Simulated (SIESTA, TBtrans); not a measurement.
# Transport through 5 atomic layers of AlP(001), P-terminated, between Pt(100) leads (relaxed at zero bias, lead layers held), part 3 of 3

Which level of theory is enough for the transmission of 5 atomic layers of AlP(001), P-terminated, between Pt(100) leads (relaxed at zero bias, lead layers held)? The current runs along the third cell vector; the first and last atoms are layers of the leads.

SIESTA 5.4.2 and TBtrans 5.4.2; PBE, numerical atomic orbitals (DZP), PseudoDojo norm-conserving files converted to PSML; other levels are named step by step (the session's first sound run).

So far. Step 3 (The electrode): SIESTA lists orbital radii in bohr. The longest on the lead's atoms, 6.39 bohr, is 3.38 Å, so two such orbitals overlap up to 6.77 Å; the nearest atoms of layers two apart are 10.12 Å apart. The projectors of the pseudopotentials let the Hamiltonian reach a little farther than the overlap. Step 4 (The junction at zero bias, case PBE, DZP, periodic): This run is periodic; the leads' self-energies come in only at the next step.

## Step 5: T(E) at 0 V, case PBE, DZP, periodic

This step: PBE, numerical atomic orbitals (DZP), PseudoDojo norm-conserving files converted to PSML; Hamiltonian of the periodic cell between leads' self-energies (TBtrans 5.4.2).

T(E) comes from the Green function of the saved Hamiltonian with both leads attached, energy by energy.

The input, TBT.fdf:

```
TS.Voltage 0 eV
TBT.HS DEV.TSHS
%block TBT.k
  14 0 0 0.0
  0 14 0 0.0
  0 0 1 0.0
%endblock TBT.k
%block TBT.Contour.line
  from -1.02 eV to 1.02 eV
  delta 0.04 eV
  method mid-rule
%endblock TBT.Contour.line
TBT.T.Bulk true
TBT.DOS.Gf true
TBT.T.Eig 0
TBT.Elecs.Eta 0.0001 eV
%include DEV.fdf
```

The run is started by

```
$ OMP_NUM_THREADS=1 mpirun -n 4 tbtrans TBT.fdf > periodic.tbt0.out
```

Log:

```text
[set-up: chosen lines alone; mixer, timer, moment and ruler lines and repeats of a warning are left out throughout]
                           *  WELCOME TO TBtrans  *
reinit: Reading from file TBT.fdf
reinit: System Label: DEV
tbt: Number of transport k-points = 100
tbt: Electronic temperature (reference)             =  300.0000 K
tbt: No applied bias
tbt:           >> Electrodes <<
tbt: >> Left
tbt:   Chemical shift                               =    0.000000 eV
tbt:   Electronic temperature                       =  300.000000 K
tbt:   Electrode self-energy imaginary Eta          =  0.1000E-03 eV
tbt: >> Right
tbt:   Chemical shift                               =    0.000000 eV
tbt:   Electronic temperature                       =  300.000000 K
tbt:   Electrode self-energy imaginary Eta          =  0.1000E-03 eV
ts:              >> TBtrans contour <<
 Left principal cell is perfect!
 Right principal cell is perfect!
Region (15): [A]-device
  [ 9 -- 23 ]
  [ 1 -- 8 ]
  [ 9 -- 14 ]
  [ 24 -- 31 ]
  [ 16 -- 23 ]
Region (3): [TRI] device region
tbt: [memory] sum of electrode and sparse: 12.640 MB
tbt: Estimated file size of DEV.TBT.nc: 10.944 MB
[...]
Currents (ensure entire Fermi function window):
Left -> Right, V [V] / I [A]:  0.00000     V /  0.00000     A
Left -> Right, V [V] / P [W]:  0.00000     V /  0.00000     W
```

Wall time 8.2 min (4 MPI ranks of Arm Neoverse V1, shared host); peak memory 0.23 GiB.

Numbers from this step:

* transmission at the Fermi level: 0.3769
* open channels of the lead: 4.118
* conductance: 0.3829 G₀
* conductance per area: 1.88e14 S/m²

One spin. Table of transmission by energy, zero at the Fermi level:

```
energy (eV)  transmission
     -1.000         0.122
     -0.840         0.125
     -0.760         0.142
     -0.680         0.111
     -0.520         0.137
     -0.400         0.179
     -0.240         0.279
     -0.080         0.416
      0.000         0.377
      0.080         0.435
      0.240         0.363
      0.400         0.287
      0.520         0.207
      0.680         0.222
      0.720         0.237
      0.840         0.232
      1.000         0.230
```

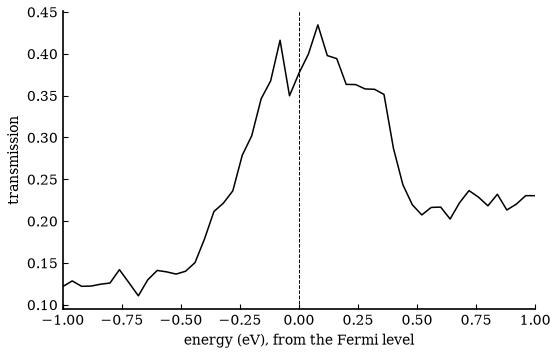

Transmission against energy.

At the mean Fermi level; k in fractions of b1, b2. Transmission by k, the first 40 of 100 rows:

```csv
k1,k2,weight,t
-0.4286,0,0.0102,0.09924
-0.3571,0,0.0102,0.1172
-0.2857,0,0.0102,0.1834
-0.2143,0,0.0102,0.2831
-0.1429,0,0.0102,0.3518
-0.07143,0,0.0102,0.4488
0,0,0.005102,0.7589
0.5,0,0.005102,0.09906
-0.4286,0.07143,0.0102,0.216
-0.3571,0.07143,0.0102,0.2666
-0.2857,0.07143,0.0102,0.4
-0.2143,0.07143,0.0102,0.8931
-0.1429,0.07143,0.0102,0.01614
-0.07143,0.07143,0.0102,0.3547
0,0.07143,0.0102,0.4388
0.07143,0.07143,0.0102,0.3547
0.1429,0.07143,0.0102,0.01614
0.2143,0.07143,0.0102,0.8931
0.2857,0.07143,0.0102,0.4
0.3571,0.07143,0.0102,0.2666
0.4286,0.07143,0.0102,0.216
0.5,0.07143,0.0102,0.2051
-0.4286,0.1429,0.0102,0.1473
-0.3571,0.1429,0.0102,0.2138
-0.2857,0.1429,0.0102,0.5878
-0.2143,0.1429,0.0102,0.9693
-0.1429,0.1429,0.0102,0.6674
-0.07143,0.1429,0.0102,0.01477
0,0.1429,0.0102,0.3274
0.07143,0.1429,0.0102,0.01477
0.1429,0.1429,0.0102,0.6674
0.2143,0.1429,0.0102,0.9693
0.2857,0.1429,0.0102,0.5878
0.3571,0.1429,0.0102,0.2138
0.4286,0.1429,0.0102,0.1473
0.5,0.1429,0.0102,0.1282
-0.4286,0.2143,0.0102,7.41e-4
-0.3571,0.2143,0.0102,0.1902
-0.2857,0.2143,0.0102,0.7202
-0.2143,0.2143,0.0102,0.9831
```

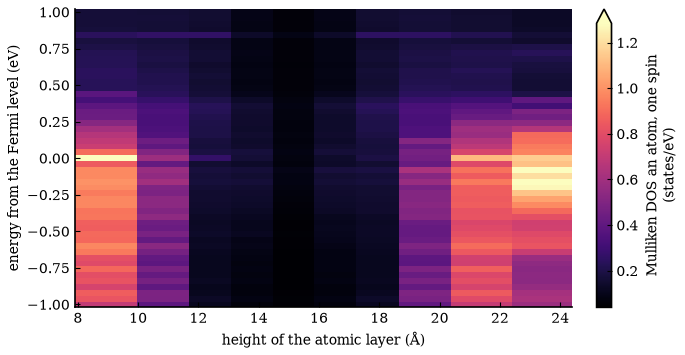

Mulliken DOS an atom, one spin over height of the atomic layer and energy from the Fermi level.

One spin. Open channels of the lead against energy, zero at the Fermi level:

```csv
energy (eV),open channels of the lead
-1.000,3.94
-0.920,3.94
-0.800,3.92
-0.720,4.00
-0.600,4.26
-0.520,4.26
-0.400,4.26
-0.320,4.53
-0.200,5.02
-0.120,4.89
0.000,4.12
0.120,3.07
0.200,2.47
0.320,2.37
0.400,1.86
0.480,1.58
0.600,1.62
0.720,1.78
0.800,1.70
0.880,1.70
1.000,1.70
```

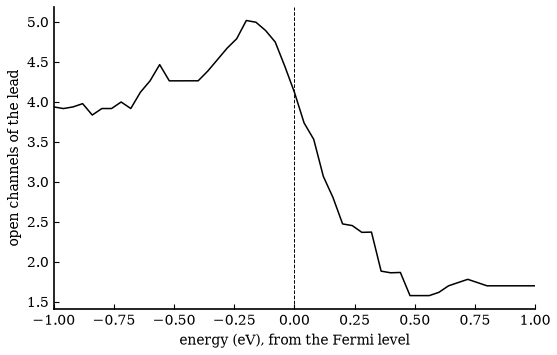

Open channels of the lead against energy.

One spin; device region. The density of states, device by energy, zero at the Fermi level; read off at these points:

| energy (eV) | density of states, device (states/eV) |
| --- | --- |
| -1.000 | 5.98 |
| -0.920 | 7.01 |
| -0.880 | 6.15 |
| -0.760 | 6.93 |
| -0.640 | 7.26 |
| -0.600 | 7.90 |
| -0.520 | 7.30 |
| -0.400 | 7.78 |
| -0.280 | 8.46 |
| -0.160 | 9.58 |
| -0.080 | 9.63 |
| -0.040 | 7.82 |
| 0.000 | 11.2 |
| 0.040 | 7.98 |
| 0.160 | 6.42 |
| 0.280 | 4.71 |
| 0.400 | 3.90 |
| 0.520 | 2.57 |
| 0.640 | 2.50 |
| 0.760 | 2.45 |
| 0.880 | 2.10 |
| 1.000 | 2.10 |

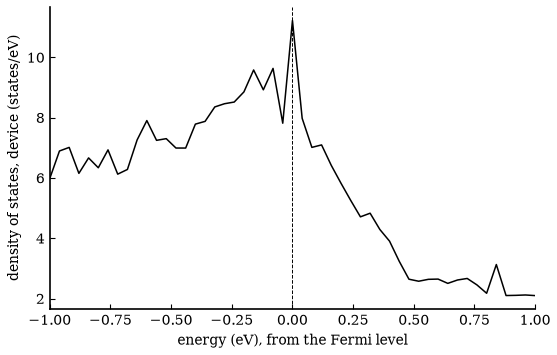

Density of states, device against energy.

The conductance is 0.383 G0. By hand: With G0 = 2e²/h = 77.48 µS, G = 0.383 × 77.48 µS = 29.7 µS, a resistance of 33.7 kΩ a cell. Per area that is a resistance of 0.00531 Ω µm², or 4.82 fΩ m² once the contact resistance of the lead's 4.101 channels (thermal mean) is taken off.

## Step 6: The junction at zero bias, case basis SZP

This step: PBE, numerical atomic orbitals (SZP), PseudoDojo norm-conserving files converted to PSML; periodic run of the junction (SIESTA 5.4.2).

Changed here: basis SZP. A smaller basis is cheaper as a rule and a larger one more complete; the conductance shows what that is worth. The electrode was run again at this level first.

The input, DEV.fdf:

```
SystemLabel DEV
NumberOfAtoms 31
NumberOfSpecies 3
%block ChemicalSpeciesLabel
  1 78 Pt
  2 15 P
  3 13 Al
%endblock ChemicalSpeciesLabel
LatticeConstant 1.0 Ang
%block LatticeVectors
  3.970000 0.000000 0.000000
  0.000000 3.970000 0.000000
  0.000000 0.000000 32.308392
%endblock LatticeVectors
AtomicCoordinatesFormat Ang
%block AtomicCoordinatesAndAtomicSpecies
  0.000000 0.000000 0.992500 1
  1.985000 1.985000 0.992500 1
  1.985000 0.000000 2.977500 1
  0.000000 1.985000 2.977500 1
  0.000000 0.000000 4.962500 1
  1.985000 1.985000 4.962500 1
  1.985000 0.000000 6.947500 1
  0.000000 1.985000 6.947500 1
  0.000000 -0.000000 8.958682 1
  1.985000 1.985000 8.899819 1
  1.985000 0.000000 10.963438 1
  0.000000 1.985000 11.027878 1
  0.000000 -0.000000 12.376457 2
  1.985000 0.000000 13.790638 3
  1.985000 1.985000 15.161599 2
  0.000000 1.985000 16.532187 3
  0.000000 0.000000 17.947472 2
  1.985000 0.000000 19.295372 1
  -0.000000 1.985000 19.359198 1
  0.000000 0.000000 21.368843 1
  1.985000 1.985000 21.430544 1
  1.985000 0.000000 23.395348 1
  0.000000 1.985000 23.381078 1
  0.000000 0.000000 25.360892 1
  1.985000 1.985000 25.360892 1
  1.985000 0.000000 27.345892 1
  0.000000 1.985000 27.345892 1
  0.000000 0.000000 29.330892 1
  1.985000 1.985000 29.330892 1
  1.985000 0.000000 31.315892 1
  0.000000 1.985000 31.315892 1
%endblock AtomicCoordinatesAndAtomicSpecies
XC.Functional GGA
XC.Authors PBE
PAO.BasisSize SZP
PAO.EnergyShift 0.01 Ry
PAO.SplitNorm 0.15
Mesh.Cutoff 300 Ry
ElectronicTemperature 300 K
Spin non-polarized
MaxSCFIterations 200
SCF.MustConverge true
SCF.DM.Tolerance 0.0001
SCF.H.Tolerance 0.001 eV
SCF.Mixer.Method Pulay
SCF.Mixer.Weight 0.05
SCF.Mixer.History 10
WriteMullikenPop 1
%block kgrid.MonkhorstPack
  8 0 0 0.0
  0 8 0 0.0
  0 0 2 0.0
%endblock kgrid.MonkhorstPack
%block TS.Elecs
  Left
  Right
%endblock TS.Elecs
%block TS.Elec.Left
  HS ELEC.TSHS
  DM-init bulk
  chemical-potential Left
  semi-inf-direction -A3
  electrode-position 1
  bulk true
  Eta 0.0001 eV
  Out-of-core true
  tbt.Out-of-core false
%endblock TS.Elec.Left
%block TS.Elec.Right
  HS ELEC.TSHS
  DM-init bulk
  chemical-potential Right
  semi-inf-direction +A3
  electrode-position end -1
  bulk true
  Eta 0.0001 eV
  Out-of-core true
  tbt.Out-of-core false
%endblock TS.Elec.Right
%block TS.ChemPots
  Left
  Right
%endblock TS.ChemPots
%block TS.ChemPot.Left
  mu V/2
  contour.eq
    begin
      C-Left
      T-Left
    end
%endblock TS.ChemPot.Left
%block TS.Contour.C-Left
  part circle
  from -120.0 eV + V/2 to -10 kT + V/2
  points 40
  method g-legendre
%endblock TS.Contour.C-Left
%block TS.Contour.T-Left
  part tail
  from prev to inf
  points 10
  method g-fermi
%endblock TS.Contour.T-Left
%block TS.ChemPot.Right
  mu -V/2
  contour.eq
    begin
      C-Right
      T-Right
    end
%endblock TS.ChemPot.Right
%block TS.Contour.C-Right
  part circle
  from -120.0 eV - V/2 to -10 kT - V/2
  points 40
  method g-legendre
%endblock TS.Contour.C-Right
%block TS.Contour.T-Right
  part tail
  from prev to inf
  points 10
  method g-fermi
%endblock TS.Contour.T-Right
TS.Elecs.Neglect.Principal true
TS.Contours.Eq.Pole 2.5 eV
%block TS.Contours.nEq
  neq
%endblock TS.Contours.nEq
%block TS.Contour.nEq.neq
  part line
  from -|V|/2 - 5 kT to |V|/2 + 5 kT
  delta 0.02 eV
  method mid-rule
%endblock TS.Contour.nEq.neq
Diag.ParallelOverK true
SaveElectrostaticPotential true
DM.UseSaveDM true
SolutionMethod diagon
TS.HS.Save true
```

The run is started by

```
$ OMP_NUM_THREADS=1 mpirun -n 4 siesta DEV.fdf > szp.scf0.out
```

Log:

```text
[...]
initatomlists: Number of atoms, orbitals, and projectors:     31   383   922
siesta: k-grid: Number of k-points = 77
Attempting to read DM from file... Failed...
InitMesh: MESH = 48 x 48 x 360 = 829440
[...]
iscf     Eharris(eV)        E_KS(eV)     FreeEng(eV)     dDmax    Ef(eV) dHmax(eV)
[...]
scf:   41   -93052.199482   -93052.199493   -93052.307716  0.000058 -2.542650  0.002986
   scf:   42   -93052.199437   -93052.199466   -93052.307719  0.000156 -2.542861  0.002034
   scf:   43   -93052.199451   -93052.199458   -93052.307719  0.000034 -2.543048  0.001331
   scf:   44   -93052.199453   -93052.199456   -93052.307719  0.000025 -2.543170  0.000763
[...]
SCF Convergence by DM+H criterion
max |DM_out - DM_in|         :     0.0000249981
max |H_out - H_in|      (eV) :     0.0007631563
SCF cycle converged after 44 iterations
siesta:         Total =  -93052.199456
siesta:         Fermi =      -2.543170
Job completed
```

Run time: 4.4 min. Hardware: 4 MPI ranks; peak memory 1.2 GiB.

This step gave:

| Item | Value |
| --- | --- |
| free energy | -93052.3077 eV |
| Fermi energy | -2.543 eV |
| orbitals | 383 |
| lead step | 0.007202 eV |

Counted from each run's Fermi level, the end layer's on-site energies lie 0.0072 eV from those of the bulk electrode, a small step on average. The largest force on an atom between the electrode layers is 0.34 eV/Å.

## Step 7: Transmission at zero bias, case basis SZP

This step: PBE, numerical atomic orbitals (SZP), PseudoDojo norm-conserving files converted to PSML; Hamiltonian of the periodic cell between leads' self-energies (TBtrans 5.4.2).

TBT.fdf is that of step 5.

The run is started by

```
$ OMP_NUM_THREADS=1 mpirun -n 4 tbtrans TBT.fdf > szp.tbt0.out
```

Log:

```text
[set-up: chosen lines alone; mixer, timer, moment and ruler lines and repeats of a warning are left out throughout]
                           *  WELCOME TO TBtrans  *
reinit: Reading from file TBT.fdf
reinit: System Label: DEV
tbt: Number of transport k-points = 100
tbt: Electronic temperature (reference)             =  300.0000 K
tbt: No applied bias
tbt:           >> Electrodes <<
tbt: >> Left
tbt:   Chemical shift                               =    0.000000 eV
tbt:   Electronic temperature                       =  300.000000 K
[...]
tbt:   Electronic temperature                       =  300.000000 K
tbt:   Electrode self-energy imaginary Eta          =  0.1000E-03 eV
ts:              >> TBtrans contour <<
 Left principal cell is perfect!
 Right principal cell is perfect!
Region (15): [A]-device
  [ 9 -- 23 ]
  [ 1 -- 8 ]
  [ 9 -- 14 ]
  [ 24 -- 31 ]
  [ 16 -- 23 ]
Region (3): [TRI] device region
tbt: [memory] sum of electrode and sparse: 7.523 MB
tbt: Estimated file size of DEV.TBT.nc: 7.518 MB
[...]
Currents (ensure entire Fermi function window):
Left -> Right, V [V] / I [A]:  0.00000     V /  0.00000     A
Left -> Right, V [V] / P [W]:  0.00000     V /  0.00000     W
```

Wall time 2.7 min (4 MPI ranks); peak memory 0.2 GiB.

Numbers from this step:

| Property | Result |
| --- | --- |
| transmission at the Fermi level | 0.3691 |
| open channels of the lead | 4.175 |
| conductance | 0.3788 G₀ |
| conductance per area | 1.86e14 S/m² |

One spin. Table of transmission by energy, zero at the Fermi level:

```csv
energy (eV),transmission
-1.000,0.130
-0.800,0.128
-0.600,0.145
-0.400,0.185
-0.200,0.314
-0.080,0.408
0.000,0.369
0.080,0.418
0.200,0.356
0.400,0.277
0.600,0.221
0.720,0.230
0.800,0.215
1.000,0.227
```

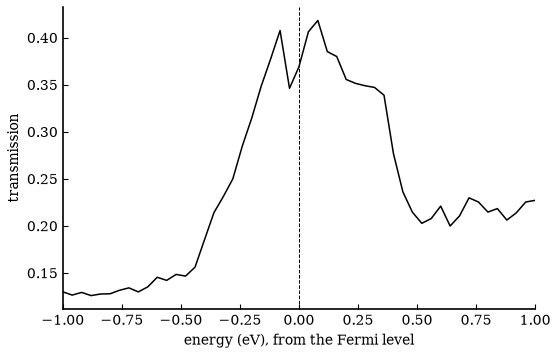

Transmission against energy.

The conductance is 0.379 G0, 1.1 % under that of the case PBE, DZP, periodic. Per area that is a resistance of 0.00537 Ω µm², or 4.88 fΩ m² once the contact resistance of the lead's 4.110 channels (thermal mean) is taken off.

## Step 8: Levels compared

This step: transmission of one junction over levels of basis, functional and code, with cost (SIESTA post-processed).

The levels are set side by side. They share one geometry, unless a row names other leads, so they differ by the settings that each row names.

Times from shared hosts. Ladder, by row:

| level | program | T at E_F, sum over listed spins | conductance (G0) | r.m.s. of T(E) from the first row | core-minutes, all zero-bias steps |
| --- | --- | --- | --- | --- | --- |
| PBE, DZP, periodic | TBtrans | 0.3769 | 0.3829 | 0 | 68.08 |
| basis SZP | TBtrans | 0.369 | 0.3788 | 0.008603 | 29.56 |

1e-10 stands for smaller values and for energies where a level's lead has no channel. Transmission against energy, zero at the Fermi level:

```csv
energy (eV),"PBE, DZP, periodic",basis SZP
-1.000,0.122,0.130
-0.880,0.122,0.126
-0.760,0.142,0.132
-0.640,0.130,0.135
-0.520,0.137,0.148
-0.400,0.179,0.185
-0.280,0.236,0.250
-0.160,0.346,0.348
-0.080,0.416,0.408
-0.040,0.350,0.346
0.000,0.377,0.369
0.040,0.400,0.406
0.080,0.435,0.418
0.160,0.394,0.380
0.280,0.358,0.349
0.400,0.287,0.277
0.520,0.207,0.203
0.640,0.203,0.200
0.720,0.237,0.230
0.760,0.229,0.225
0.880,0.213,0.206
1.000,0.230,0.227
```

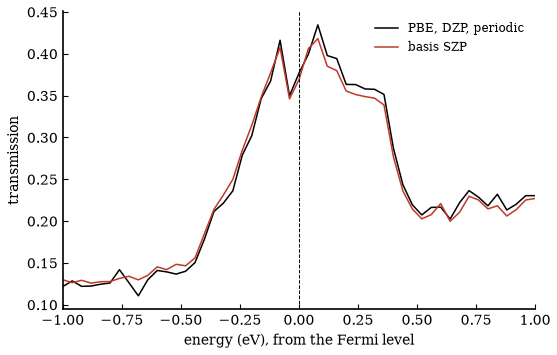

Transmission against energy.

## Step 9: Outcome

| Quantity | Value |
| --- | --- |
| conductance, PBE, DZP, periodic | 0.383 G₀ |
| conductance, basis SZP | 0.379 G₀ |
| largest force component left on a free atom in the relaxation shown, at its settings | 0.0903 eV/Å |

**Reading.** The conductance is 0.383 G0 by PBE, DZP, periodic and spans 0.379 (basis SZP) to 0.383 G0 (PBE, DZP, periodic) over the 2 levels of the ladder counted here; side tests aren't counted. So the choice hardly matters here. In the case PBE, DZP, periodic the junction passes 9.3 % of what the lead's channels allow. Among rungs that give a conductance the cost spans 30 to 68 core-minutes on shared hosts, where costs within about 30 % count as alike and the number of cycles enters too; among the ladder's rungs the cheapest within 10 % of the conductance by PBE, DZP, periodic is basis SZP, a match at the Fermi level that need not hold over the whole curve. In the case PBE, DZP, periodic T(E) doesn't run one way near the Fermi level; it lies from 0.35 to 0.43 within 0.08 eV. The transverse mesh and the energy step were not refined, so the conductance is not shown to be converged. The barrier is strained to the lead's lattice, with one termination and registry; semilocal functionals give it too small a gap. Spin-orbit coupling is left out. Of the session's 8 records, 1 is not shown: repeated electrode runs and relaxations, cycles of the same form as earlier ones, some side tests of settings, or summaries that rest on unsound runs.

[Logs are printed without paths, hosts, clocks, repeated set-up lines and the standing remarks that a program may print on its own settings, such as how far it seeks lower states.]

[Hosts, paths, dates, database ids (printed as entryN), source tags and the programs' standing remarks are cut or masked in the printed files.]

[The hand estimate by Mott's formula is printed only where it lies within 25 % of the full integral.]
